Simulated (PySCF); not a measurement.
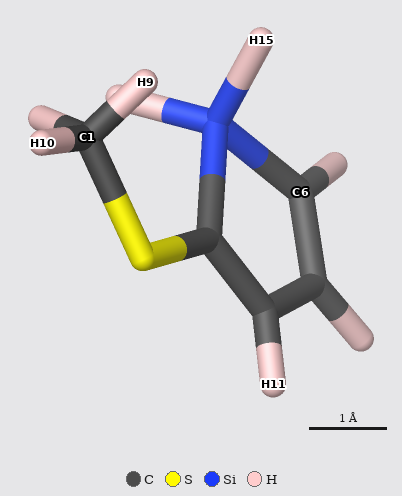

Figure 1. The structure (stick view, seen at a tilt; atoms are numbered from 1 in the order of the input).

**Run report: C₅H₈SSi, NMR shielding calculation**

The run: NMR shielding calculation of C₅H₈SSi, SMILES CSC1=CC=C[SiH2]1. Method and program: GIAO wB97X/STO-3G NMR shielding, non-relativistic, gas phase (PySCF 2.14.0).

Some settings of this run were made unusual or wrong on purpose. The geometry comes from this level: GFN2-xTB, altered. Figures and captions count atoms from 1; the log counts them from 0 in places.

The input
```
{"job": {"kind": "nmr", "xc": "wB97X", "basis": "STO-3G", "pop": true, "scf": {"max_cycle": 52}}, "charge": 0, "multiplicity": 1}
C      2.602186    -0.229519    -0.578134
S      1.451894     0.610612    -1.615933
C      0.003492     0.355347    -0.788422
C     -1.133958     0.846192    -1.208171
C     -2.252357     0.542808    -0.420664
C     -2.052335    -0.191846     0.637685
Si    -0.289298    -0.610256     0.760552
H      2.327789    -1.242527    -0.492640
H      2.623696     0.229528     0.369403
H      3.543084    -0.145971    -1.043553
H     -1.232327     1.429857    -2.071840
H     -3.193006     0.910400    -0.704113
H     -2.825318    -0.467927     1.283356
H      0.026257    -1.983542     0.581826
H      0.395920    -0.045405     1.868907
```

The first line tells a small driver script what to run in PySCF; the rest is the geometry in Å.

Hardware: 1 CPU thread, shared host.

Command:
```bash
OMP_NUM_THREADS=1 python <driver script> task.json out
```

What the program printed
```
final grid: 122688 points
cycle   1  E = -872.8056118463  dE =  1.610e+00  |g| = 2.689e-01  |ddm| = 5.204e+00
cycle   2  E = -872.8318562348  dE = -2.624e-02  |g| = 1.354e-01  |ddm| = 6.464e-01
cycle   3  E = -872.8369013711  dE = -5.045e-03  |g| = 3.832e-02  |ddm| = 2.094e-01
cycle   4  E = -872.8374161925  dE = -5.148e-04  |g| = 1.350e-02  |ddm| = 7.248e-02
cycle   5  E = -872.8374839565  dE = -6.776e-05  |g| = 2.580e-03  |ddm| = 2.219e-02
cycle   6  E = -872.8374891972  dE = -5.241e-06  |g| = 9.601e-04  |ddm| = 7.028e-03
cycle   7  E = -872.8374902941  dE = -1.097e-06  |g| = 2.696e-04  |ddm| = 4.414e-03
cycle   8  E = -872.8374903343  dE = -4.025e-08  |g| = 1.040e-04  |ddm| = 8.012e-04
cycle   9  E = -872.8374903386  dE = -4.255e-09  |g| = 3.376e-05  |ddm| = 1.999e-04
cycle  10  E = -872.8374903391  dE = -4.927e-10  |g| = 8.181e-06  |ddm| = 7.045e-05
converged SCF energy = -872.8374903391

GIAO shielding tensors (ppm)
atom      isotropic    diamagn.    paramagn.     s11        s22        s33       span
  0 C      222.527     248.322     -25.794    210.598    218.329    238.654     28.056
  1 S      718.766    1043.778    -325.011    602.027    729.556    824.715    222.688
  2 C      113.164     258.722    -145.558     45.728     89.231    204.532    158.804
  3 C      138.079     256.001    -117.921     63.108    151.262    199.867    136.759
  4 C      123.149     255.044    -131.895     39.079    130.072    200.297    161.218
  5 C      139.268     257.308    -118.041     58.062    132.660    227.081    169.019
  6 Si     575.618     873.610    -297.992    485.438    585.461    655.956    170.518
  7 H       33.276      33.013       0.263     27.556     32.057     40.215     12.659
  8 H       33.193      33.016       0.177     27.696     31.552     40.333     12.637
  9 H       32.937      30.723       2.214     26.384     29.163     43.265     16.881
 10 H       28.347      33.701      -5.355     24.549     26.899     33.592      9.042
 11 H       27.502      31.637      -4.135     25.124     26.205     31.178      6.053
 12 H       28.478      32.110      -3.632     26.926     28.109     30.398      3.472
 13 H       31.421      34.123      -2.702     26.827     29.880     37.554     10.727
 14 H       31.426      34.389      -2.962     26.807     29.933     37.540     10.733
```

Outcome

| quantity | value |
| --- | --- |
| outcome | converged |
| total energy | −872.837490 hartree |
| HOMO | −5.20 eV |
| LUMO | 4.67 eV |
| dipole moment | 1.84 D |
| isotropic shielding, C | 113.2 to 222.5 ppm |
| isotropic shielding, S | 718.8 ppm |
| isotropic shielding, Si | 575.6 ppm |
| isotropic shielding, H | 27.5 to 33.3 ppm |
| wall time | 7.4 s |
| peak memory | 0.41 GiB |

Diagnosis

Some settings of this run were drawn to be unusual or wrong. It converged; results that depend on the unusual settings are not reference values.

Hardware used: one thread of Arm Neoverse V1. The machine was shared with other jobs.
